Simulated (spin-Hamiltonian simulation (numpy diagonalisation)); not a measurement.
# Simulated EPR of Mo⁵⁺

The curve is the simulated first-derivative EPR signal of Mo⁵⁺ in a powder at 9.6 GHz. The parameters are chosen ones, not those of a real sample.

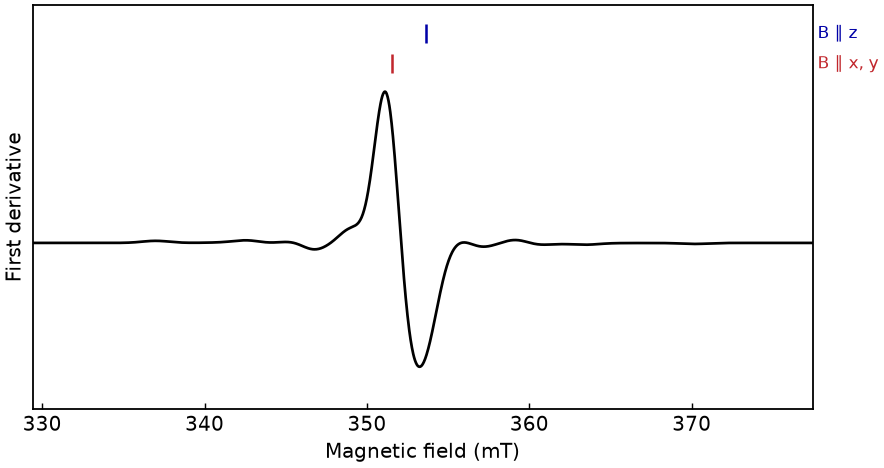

Parameters: spin S = 1/2; g⊥ = 1.9512 and g∥ = 1.9396; A⊥(⁹⁵Mo) = 87.3 MHz and A∥(⁹⁵Mo) = 179 MHz; one neighbouring K atom with an isotropic coupling of 7.66 MHz and a dipolar one of 0.0460 MHz to ³⁹K; line width 1.5 mT from peak to peak.

The marks above the curve show where single crystallites absorb with the field along the named axis, hyperfine splitting left out. A quarter of molybdenum atoms have a nuclear spin (⁹⁵Mo and ⁹⁷Mo, both 5/2), and the splitting of up to 6.6 mT a step puts their lines on both sides of the strong signal of the rest. The ³⁹K neighbour couples by only 0.28 mT a step, under the line width of 1.5 mT, so it broadens the lines without splitting them.
